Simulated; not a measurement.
**Run report: WH3Cl3O2F2, molecular dynamics (part 1 of 4)**

System: WH3Cl3O2F2.
Method: RKS PBE/def2-SVP.

It belongs to a series of runs on one base structure; here: dynamics from the highest image of the converged band. Figures and captions count atoms from 1; the log counts them from 0 in places.

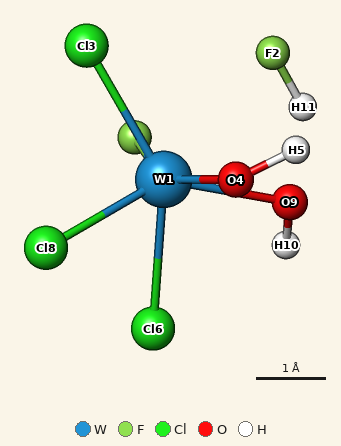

The input geometry (ball-and-stick view, seen at a tilt; atoms are numbered from 1 in the order of the input). Sticks mark near contacts. Bond lengths as drawn: Cl–W 2.32 to 2.41 Å, F–H 1.02 Å, F–W 1.88 Å, H–O 0.98 Å and O–W 1.87 to 2.05 Å.

### Input file
```yaml
crystal:
  periodic: [false, false, false]
  atoms:
    - { symbol: W, position_ang: [-0.319227, 0.204881, -0.348174] }
    - { symbol: F, position_ang: [0.352638, 0.838558, 1.928681] }
    - { symbol: Cl, position_ang: [1.939811, -0.362945, -0.146834] }
    - { symbol: O, position_ang: [0.051453, 2.034267, -0.4423] }
    - { symbol: H, position_ang: [0.094929, 2.634689, 0.330799] }
    - { symbol: Cl, position_ang: [-2.467356, -0.36407, -1.288548] }
    - { symbol: F, position_ang: [-0.546014, -1.402312, 0.60015] }
    - { symbol: Cl, position_ang: [0.159978, 0.01575, -2.609147] }
    - { symbol: O, position_ang: [-1.703885, 0.897713, 1.000424] }
    - { symbol: H, position_ang: [-2.545283, 0.397966, 0.94372] }
    - { symbol: H, position_ang: [-0.669044, 0.889905, 1.947333] }
basis:
  gaussian: { orbitals: def2-SVP }
hamiltonian:
  xc: pbe
md:
  timestep: 0.5
  n_steps: 200
  ensemble: nve
  temperature: 100.0
  initial_velocities: maxwell_boltzmann
  seed: 8687
```

Run as:
```bash
dft run input.yaml --threads 4 --pin off --max-ram 5120MiB --backend cpu --events-out ev --progress --plain --runs-dir out
```

### Log
```
Engine: dft, aarch64-unknown-linux-gnu
Functional definition: PBE
  parameter kappa = 0.804
  parameter beta = 0.06672455060314922
  exchange = pbe_x(kappa = kappa, mu = beta*pi^2/3)
  correlation = pbe_c(beta = beta)
1648 factors; their error is unknown
mean field evaluation 1: about -48917.7156 eV, gradient 9.4e1 eV
mean field evaluation 2: about -48560.9752 eV, gradient 3.5e2 eV
mean field evaluation 4: about -48929.2338 eV, gradient 5.2e1 eV
mean field evaluation 8: about -48934.3228 eV, gradient 1.8e0 eV
mean field evaluation 16: about -48934.2381 eV, gradient 2.5e-2 eV
mean field -48934.23813787 eV, -1798.3000827488 hartree, gradient 5.4e-5 eV, S^2 0.000000; 0 other end points of the search recorded, 0 dependent functions left out
the calculation of the forces begins
reference -48934.23821133 eV, -1798.3000854485 hartree; 51, 51 occupied and 106, 106 virtual orbitals, 1648 factors
md step     0: t =     0.00 fs  T =   100.0 K  F+E_penalty+E_count = -48934.23813787 eV  E_kin = 0.116334 eV  conserved = -48934.12180387 eV  (35 SCF iters)
these checks for a lower state are left out or cut short: starts, cluster_reference, orbital_swaps, neighbouring_geometries, increment
1648 factors; their error is unknown
mean field -48934.23723904 eV, -1798.3000497176 hartree, gradient 2.0e-5 eV, S^2 0.000000; 0 other end points of the search recorded, 0 dependent functions left out
the calculation of the forces begins
reference -48934.23731250 eV, -1798.3000524171 hartree; 51, 51 occupied and 106, 106 virtual orbitals, 1648 factors
md step     1: t =     0.50 fs  T =    99.2 K  F+E_penalty+E_count = -48934.23723904 eV  E_kin = 0.115458 eV  conserved = -48934.12178088 eV  (35 SCF iters)
[... from here on the SCF iterations and repeated set-up lines of each step are left out, up to the last step ...]
md step     2: t =     1.00 fs  T =    97.4 K  F+E_penalty+E_count = -48934.23507704 eV  E_kin = 0.113342 eV  conserved = -48934.12173461 eV  (35 SCF iters)
md step     3: t =     1.50 fs  T =    95.1 K  F+E_penalty+E_count = -48934.23236456 eV  E_kin = 0.110680 eV  conserved = -48934.12168489 eV  (35 SCF iters)
md step     4: t =     2.00 fs  T =    93.0 K  F+E_penalty+E_count = -48934.22987007 eV  E_kin = 0.108218 eV  conserved = -48934.12165251 eV  (35 SCF iters)
md step     5: t =     2.50 fs  T =    91.5 K  F+E_penalty+E_count = -48934.22809555 eV  E_kin = 0.106445 eV  conserved = -48934.12165014 eV  (34 SCF iters)
md step     6: t =     3.00 fs  T =    90.6 K  F+E_penalty+E_count = -48934.22707919 eV  E_kin = 0.105402 eV  conserved = -48934.12167759 eV  (35 SCF iters)
md step     7: t =     3.50 fs  T =    90.0 K  F+E_penalty+E_count = -48934.22640003 eV  E_kin = 0.104679 eV  conserved = -48934.12172129 eV  (34 SCF iters)
md step     8: t =     4.00 fs  T =    89.1 K  F+E_penalty+E_count = -48934.22538510 eV  E_kin = 0.103624 eV  conserved = -48934.12176089 eV  (35 SCF iters)
md step     9: t =     4.50 fs  T =    87.4 K  F+E_penalty+E_count = -48934.22342996 eV  E_kin = 0.101653 eV  conserved = -48934.12177703 eV  (35 SCF iters)
md step    10: t =     5.00 fs  T =    84.7 K  F+E_penalty+E_count = -48934.22029781 eV  E_kin = 0.098538 eV  conserved = -48934.12176021 eV  (34 SCF iters)
md step    11: t =     5.50 fs  T =    81.3 K  F+E_penalty+E_count = -48934.21625824 eV  E_kin = 0.094541 eV  conserved = -48934.12171732 eV  (35 SCF iters)
md step    12: t =     6.00 fs  T =    77.6 K  F+E_penalty+E_count = -48934.21198257 eV  E_kin = 0.090315 eV  conserved = -48934.12166804 eV  (34 SCF iters)
md step    13: t =     6.50 fs  T =    74.4 K  F+E_penalty+E_count = -48934.20823380 eV  E_kin = 0.086597 eV  conserved = -48934.12163681 eV  (35 SCF iters)
md step    14: t =     7.00 fs  T =    72.1 K  F+E_penalty+E_count = -48934.20549394 eV  E_kin = 0.083855 eV  conserved = -48934.12163881 eV  (35 SCF iters)
md step    15: t =     7.50 fs  T =    70.5 K  F+E_penalty+E_count = -48934.20373077 eV  E_kin = 0.082059 eV  conserved = -48934.12167178 eV  (35 SCF iters)
md step    16: t =     8.00 fs  T =    69.4 K  F+E_penalty+E_count = -48934.20243269 eV  E_kin = 0.080715 eV  conserved = -48934.12171744 eV  (35 SCF iters)
md step    17: t =     8.50 fs  T =    68.0 K  F+E_penalty+E_count = -48934.20089062 eV  E_kin = 0.079139 eV  conserved = -48934.12175156 eV  (35 SCF iters)
md step    18: t =     9.00 fs  T =    66.0 K  F+E_penalty+E_count = -48934.19856992 eV  E_kin = 0.076813 eV  conserved = -48934.12175699 eV  (35 SCF iters)
md step    19: t =     9.50 fs  T =    63.3 K  F+E_penalty+E_count = -48934.19537892 eV  E_kin = 0.073648 eV  conserved = -48934.12173103 eV  (34 SCF iters)
md step    20: t =    10.00 fs  T =    60.2 K  F+E_penalty+E_count = -48934.19171497 eV  E_kin = 0.070030 eV  conserved = -48934.12168543 eV  (38 SCF iters)
md step    21: t =    10.50 fs  T =    57.3 K  F+E_penalty+E_count = -48934.18828385 eV  E_kin = 0.066643 eV  conserved = -48934.12164040 eV  (35 SCF iters)
md step    22: t =    11.00 fs  T =    55.2 K  F+E_penalty+E_count = -48934.18578523 eV  E_kin = 0.064170 eV  conserved = -48934.12161571 eV  (35 SCF iters)
md step    23: t =    11.50 fs  T =    54.1 K  F+E_penalty+E_count = -48934.18460310 eV  E_kin = 0.062981 eV  conserved = -48934.12162241 eV  (35 SCF iters)
md step    24: t =    12.00 fs  T =    54.1 K  F+E_penalty+E_count = -48934.18463197 eV  E_kin = 0.062974 eV  conserved = -48934.12165843 eV  (36 SCF iters)
md step    25: t =    12.50 fs  T =    54.7 K  F+E_penalty+E_count = -48934.18531153 eV  E_kin = 0.063603 eV  conserved = -48934.12170879 eV  (35 SCF iters)
md step    26: t =    13.00 fs  T =    55.1 K  F+E_penalty+E_count = -48934.18586054 eV  E_kin = 0.064109 eV  conserved = -48934.12175182 eV  (35 SCF iters)
md step    27: t =    13.50 fs  T =    54.9 K  F+E_penalty+E_count = -48934.18561521 eV  E_kin = 0.063847 eV  conserved = -48934.12176820 eV  (36 SCF iters)
md step    28: t =    14.00 fs  T =    53.8 K  F+E_penalty+E_count = -48934.18432862 eV  E_kin = 0.062579 eV  conserved = -48934.12174987 eV  (36 SCF iters)
md step    29: t =    14.50 fs  T =    52.1 K  F+E_penalty+E_count = -48934.18229279 eV  E_kin = 0.060588 eV  conserved = -48934.12170476 eV  (35 SCF iters)
md step    30: t =    15.00 fs  T =    50.3 K  F+E_penalty+E_count = -48934.18021175 eV  E_kin = 0.058557 eV  conserved = -48934.12165439 eV  (35 SCF iters)
md step    31: t =    15.50 fs  T =    49.2 K  F+E_penalty+E_count = -48934.17886831 eV  E_kin = 0.057245 eV  conserved = -48934.12162351 eV  (36 SCF iters)
md step    32: t =    16.00 fs  T =    49.1 K  F+E_penalty+E_count = -48934.17874202 eV  E_kin = 0.057115 eV  conserved = -48934.12162719 eV  (35 SCF iters)
md step    33: t =    16.50 fs  T =    50.0 K  F+E_penalty+E_count = -48934.17977749 eV  E_kin = 0.058115 eV  conserved = -48934.12166250 eV  (34 SCF iters)
md step    34: t =    17.00 fs  T =    51.3 K  F+E_penalty+E_count = -48934.18142754 eV  E_kin = 0.059717 eV  conserved = -48934.12171075 eV  (34 SCF iters)
md step    35: t =    17.50 fs  T =    52.6 K  F+E_penalty+E_count = -48934.18294040 eV  E_kin = 0.061192 eV  conserved = -48934.12174800 eV  (34 SCF iters)
md step    36: t =    18.00 fs  T =    53.3 K  F+E_penalty+E_count = -48934.18372979 eV  E_kin = 0.061973 eV  conserved = -48934.12175725 eV  (34 SCF iters)
md step    37: t =    18.50 fs  T =    53.2 K  F+E_penalty+E_count = -48934.18363977 eV  E_kin = 0.061904 eV  conserved = -48934.12173617 eV  (34 SCF iters)
md step    38: t =    19.00 fs  T =    52.7 K  F+E_penalty+E_count = -48934.18298901 eV  E_kin = 0.061293 eV  conserved = -48934.12169552 eV  (35 SCF iters)
md step    39: t =    19.50 fs  T =    52.2 K  F+E_penalty+E_count = -48934.18239968 eV  E_kin = 0.060745 eV  conserved = -48934.12165495 eV  (35 SCF iters)
md step    40: t =    20.00 fs  T =    52.3 K  F+E_penalty+E_count = -48934.18249662 eV  E_kin = 0.060863 eV  conserved = -48934.12163320 eV  (34 SCF iters)
md step    41: t =    20.50 fs  T =    53.3 K  F+E_penalty+E_count = -48934.18361412 eV  E_kin = 0.061973 eV  conserved = -48934.12164104 eV  (33 SCF iters)
md step    42: t =    21.00 fs  T =    55.0 K  F+E_penalty+E_count = -48934.18562962 eV  E_kin = 0.063953 eV  conserved = -48934.12167623 eV  (37 SCF iters)
md step    43: t =    21.50 fs  T =    57.0 K  F+E_penalty+E_count = -48934.18799667 eV  E_kin = 0.066272 eV  conserved = -48934.12172472 eV  (35 SCF iters)
md step    44: t =    22.00 fs  T =    58.6 K  F+E_penalty+E_count = -48934.18996567 eV  E_kin = 0.068200 eV  conserved = -48934.12176581 eV  (34 SCF iters)
md step    45: t =    22.50 fs  T =    59.4 K  F+E_penalty+E_count = -48934.19090638 eV  E_kin = 0.069125 eV  conserved = -48934.12178094 eV  (34 SCF iters)
md step    46: t =    23.00 fs  T =    59.2 K  F+E_penalty+E_count = -48934.19059469 eV  E_kin = 0.068832 eV  conserved = -48934.12176236 eV  (35 SCF iters)
md step    47: t =    23.50 fs  T =    58.1 K  F+E_penalty+E_count = -48934.18932927 eV  E_kin = 0.067611 eV  conserved = -48934.12171796 eV  (34 SCF iters)
md step    48: t =    24.00 fs  T =    56.9 K  F+E_penalty+E_count = -48934.18780687 eV  E_kin = 0.066138 eV  conserved = -48934.12166841 eV  (35 SCF iters)
md step    49: t =    24.50 fs  T =    56.0 K  F+E_penalty+E_count = -48934.18679900 eV  E_kin = 0.065161 eV  conserved = -48934.12163784 eV  (34 SCF iters)
md step    50: t =    25.00 fs  T =    56.0 K  F+E_penalty+E_count = -48934.18678174 eV  E_kin = 0.065141 eV  conserved = -48934.12164085 eV  (34 SCF iters)
md step    51: t =    25.50 fs  T =    56.8 K  F+E_penalty+E_count = -48934.18771311 eV  E_kin = 0.066039 eV  conserved = -48934.12167421 eV  (35 SCF iters)
md step    52: t =    26.00 fs  T =    57.9 K  F+E_penalty+E_count = -48934.18907777 eV  E_kin = 0.067358 eV  conserved = -48934.12171993 eV  (35 SCF iters)
md step    53: t =    26.50 fs  T =    58.8 K  F+E_penalty+E_count = -48934.19016484 eV  E_kin = 0.068410 eV  conserved = -48934.12175507 eV  (35 SCF iters)
md step    54: t =    27.00 fs  T =    59.0 K  F+E_penalty+E_count = -48934.19042332 eV  E_kin = 0.068660 eV  conserved = -48934.12176298 eV  (34 SCF iters)
md step    55: t =    27.50 fs  T =    58.4 K  F+E_penalty+E_count = -48934.18971854 eV  E_kin = 0.067977 eV  conserved = -48934.12174134 eV  (34 SCF iters)
md step    56: t =    28.00 fs  T =    57.3 K  F+E_penalty+E_count = -48934.18837980 eV  E_kin = 0.066680 eV  conserved = -48934.12170015 eV  (35 SCF iters)
md step    57: t =    28.50 fs  T =    56.2 K  F+E_penalty+E_count = -48934.18704535 eV  E_kin = 0.065388 eV  conserved = -48934.12165717 eV  (35 SCF iters)
md step    58: t =    29.00 fs  T =    55.7 K  F+E_penalty+E_count = -48934.18638324 eV  E_kin = 0.064753 eV  conserved = -48934.12163067 eV  (34 SCF iters)
md step    59: t =    29.50 fs  T =    56.0 K  F+E_penalty+E_count = -48934.18680570 eV  E_kin = 0.065174 eV  conserved = -48934.12163206 eV  (34 SCF iters)
md step    60: t =    30.00 fs  T =    57.3 K  F+E_penalty+E_count = -48934.18829128 eV  E_kin = 0.066630 eV  conserved = -48934.12166103 eV  (34 SCF iters)
md step    61: t =    30.50 fs  T =    59.0 K  F+E_penalty+E_count = -48934.19038914 eV  E_kin = 0.068684 eV  conserved = -48934.12170540 eV  (34 SCF iters)
md step    62: t =    31.00 fs  T =    60.7 K  F+E_penalty+E_count = -48934.19241135 eV  E_kin = 0.070666 eV  conserved = -48934.12174532 eV  (34 SCF iters)
md step    63: t =    31.50 fs  T =    61.9 K  F+E_penalty+E_count = -48934.19374299 eV  E_kin = 0.071981 eV  conserved = -48934.12176161 eV  (35 SCF iters)
md step    64: t =    32.00 fs  T =    62.2 K  F+E_penalty+E_count = -48934.19413832 eV  E_kin = 0.072394 eV  conserved = -48934.12174447 eV  (37 SCF iters)
md step    65: t =    32.50 fs  T =    62.0 K  F+E_penalty+E_count = -48934.19386394 eV  E_kin = 0.072163 eV  conserved = -48934.12170066 eV  (35 SCF iters)
md step    66: t =    33.00 fs  T =    61.8 K  F+E_penalty+E_count = -48934.19359937 eV  E_kin = 0.071949 eV  conserved = -48934.12165005 eV  (35 SCF iters)
md step    67: t =    33.50 fs  T =    62.3 K  F+E_penalty+E_count = -48934.19413034 eV  E_kin = 0.072514 eV  conserved = -48934.12161624 eV  (34 SCF iters)
md step    68: t =    34.00 fs  T =    63.9 K  F+E_penalty+E_count = -48934.19598236 eV  E_kin = 0.074368 eV  conserved = -48934.12161444 eV  (34 SCF iters)
md step    69: t =    34.50 fs  T =    66.7 K  F+E_penalty+E_count = -48934.19918756 eV  E_kin = 0.077545 eV  conserved = -48934.12164286 eV  (34 SCF iters)
md step    70: t =    35.00 fs  T =    70.2 K  F+E_penalty+E_count = -48934.20330920 eV  E_kin = 0.081625 eV  conserved = -48934.12168409 eV  (34 SCF iters)
md step    71: t =    35.50 fs  T =    73.9 K  F+E_penalty+E_count = -48934.20770082 eV  E_kin = 0.085984 eV  conserved = -48934.12171722 eV  (34 SCF iters)
md step    72: t =    36.00 fs  T =    77.5 K  F+E_penalty+E_count = -48934.21184310 eV  E_kin = 0.090117 eV  conserved = -48934.12172563 eV  (34 SCF iters)
md step    73: t =    36.50 fs  T =    80.7 K  F+E_penalty+E_count = -48934.21559789 eV  E_kin = 0.093892 eV  conserved = -48934.12170555 eV  (34 SCF iters)
md step    74: t =    37.00 fs  T =    83.9 K  F+E_penalty+E_count = -48934.21927004 eV  E_kin = 0.097604 eV  conserved = -48934.12166568 eV  (35 SCF iters)
md step    75: t =    37.50 fs  T =    87.6 K  F+E_penalty+E_count = -48934.22347497 eV  E_kin = 0.101853 eV  conserved = -48934.12162224 eV  (34 SCF iters)
md step    76: t =    38.00 fs  T =    92.2 K  F+E_penalty+E_count = -48934.22888278 eV  E_kin = 0.107289 eV  conserved = -48934.12159330 eV  (34 SCF iters)
md step    77: t =    38.50 fs  T =    98.3 K  F+E_penalty+E_count = -48934.23594049 eV  E_kin = 0.114349 eV  conserved = -48934.12159191 eV  (33 SCF iters)
md step    78: t =    39.00 fs  T =   105.8 K  F+E_penalty+E_count = -48934.24467781 eV  E_kin = 0.123059 eV  conserved = -48934.12161869 eV  (34 SCF iters)
md step    79: t =    39.50 fs  T =   114.3 K  F+E_penalty+E_count = -48934.25468334 eV  E_kin = 0.133019 eV  conserved = -48934.12166469 eV  (35 SCF iters)
md step    80: t =    40.00 fs  T =   123.4 K  F+E_penalty+E_count = -48934.26525759 eV  E_kin = 0.143545 eV  conserved = -48934.12171215 eV  (34 SCF iters)
md step    81: t =    40.50 fs  T =   132.3 K  F+E_penalty+E_count = -48934.27569597 eV  E_kin = 0.153953 eV  conserved = -48934.12174261 eV  (34 SCF iters)
md step    82: t =    41.00 fs  T =   140.8 K  F+E_penalty+E_count = -48934.28557369 eV  E_kin = 0.163827 eV  conserved = -48934.12174702 eV  (34 SCF iters)
md step    83: t =    41.50 fs  T =   148.8 K  F+E_penalty+E_count = -48934.29488694 eV  E_kin = 0.173155 eV  conserved = -48934.12173144 eV  (34 SCF iters)
md step    84: t =    42.00 fs  T =   156.7 K  F+E_penalty+E_count = -48934.30396244 eV  E_kin = 0.182248 eV  conserved = -48934.12171474 eV  (33 SCF iters)
md step    85: t =    42.50 fs  T =   164.6 K  F+E_penalty+E_count = -48934.31316739 eV  E_kin = 0.191449 eV  conserved = -48934.12171883 eV  (34 SCF iters)
md step    86: t =    43.00 fs  T =   172.6 K  F+E_penalty+E_count = -48934.32257528 eV  E_kin = 0.200821 eV  conserved = -48934.12175463 eV  (36 SCF iters)
md step    87: t =    43.50 fs  T =   180.5 K  F+E_penalty+E_count = -48934.33179378 eV  E_kin = 0.209980 eV  conserved = -48934.12181353 eV  (34 SCF iters)
md step    88: t =    44.00 fs  T =   187.6 K  F+E_penalty+E_count = -48934.34008224 eV  E_kin = 0.218211 eV  conserved = -48934.12187172 eV  (33 SCF iters)
md step    89: t =    44.50 fs  T =   193.2 K  F+E_penalty+E_count = -48934.34671084 eV  E_kin = 0.224810 eV  conserved = -48934.12190055 eV  (35 SCF iters)
md step    90: t =    45.00 fs  T =   197.3 K  F+E_penalty+E_count = -48934.35137685 eV  E_kin = 0.229493 eV  conserved = -48934.12188405 eV  (35 SCF iters)
md step    91: t =    45.50 fs  T =   199.9 K  F+E_penalty+E_count = -48934.35443584 eV  E_kin = 0.232607 eV  conserved = -48934.12182838 eV  (35 SCF iters)
md step    92: t =    46.00 fs  T =   202.0 K  F+E_penalty+E_count = -48934.35680137 eV  E_kin = 0.235040 eV  conserved = -48934.12176098 eV  (35 SCF iters)
md step    93: t =    46.50 fs  T =   204.4 K  F+E_penalty+E_count = -48934.35953080 eV  E_kin = 0.237813 eV  conserved = -48934.12171804 eV  (35 SCF iters)
md step    94: t =    47.00 fs  T =   207.6 K  F+E_penalty+E_count = -48934.36328708 eV  E_kin = 0.241561 eV  conserved = -48934.12172573 eV  (34 SCF iters)
md step    95: t =    47.50 fs  T =   211.6 K  F+E_penalty+E_count = -48934.36795153 eV  E_kin = 0.246165 eV  conserved = -48934.12178639 eV  (33 SCF iters)
md step    96: t =    48.00 fs  T =   215.5 K  F+E_penalty+E_count = -48934.37259612 eV  E_kin = 0.250720 eV  conserved = -48934.12187593 eV  (34 SCF iters)
md step    97: t =    48.50 fs  T =   218.2 K  F+E_penalty+E_count = -48934.37584861 eV  E_kin = 0.253893 eV  conserved = -48934.12195573 eV  (34 SCF iters)
md step    98: t =    49.00 fs  T =   218.8 K  F+E_penalty+E_count = -48934.37648917 eV  E_kin = 0.254501 eV  conserved = -48934.12198824 eV  (34 SCF iters)
md step    99: t =    49.50 fs  T =   216.7 K  F+E_penalty+E_count = -48934.37403176 eV  E_kin = 0.252080 eV  conserved = -48934.12195165 eV  (34 SCF iters)
md step   100: t =    50.00 fs  T =   212.5 K  F+E_penalty+E_count = -48934.36906272 eV  E_kin = 0.247214 eV  conserved = -48934.12184874 eV  (34 SCF iters)
md step   101: t =    50.50 fs  T =   207.6 K  F+E_penalty+E_count = -48934.36320231 eV  E_kin = 0.241496 eV  conserved = -48934.12170603 eV  (35 SCF iters)
md step   102: t =    51.00 fs  T =   203.8 K  F+E_penalty+E_count = -48934.35868713 eV  E_kin = 0.237121 eV  conserved = -48934.12156657 eV  (33 SCF iters)
md step   103: t =    51.50 fs  T =   203.1 K  F+E_penalty+E_count = -48934.35769661 eV  E_kin = 0.236221 eV  conserved = -48934.12147559 eV  (34 SCF iters)
md step   104: t =    52.00 fs  T =   206.5 K  F+E_penalty+E_count = -48934.36165172 eV  E_kin = 0.240188 eV  conserved = -48934.12146349 eV  (33 SCF iters)
md step   105: t =    52.50 fs  T =   214.2 K  F+E_penalty+E_count = -48934.37074116 eV  E_kin = 0.249206 eV  conserved = -48934.12153554 eV  (35 SCF iters)
md step   106: t =    53.00 fs  T =   225.4 K  F+E_penalty+E_count = -48934.38384195 eV  E_kin = 0.262171 eV  conserved = -48934.12167045 eV  (35 SCF iters)
md step   107: t =    53.50 fs  T =   238.1 K  F+E_penalty+E_count = -48934.39885485 eV  E_kin = 0.277026 eV  conserved = -48934.12182865 eV  (34 SCF iters)
```

The PBE/def2-SVP dynamics run behind this (11 atoms in its input) took 10 min on 4 threads of Arm Neoverse V1, with a peak memory of 0.26 GiB. The host was shared with other jobs. The program was a development build.
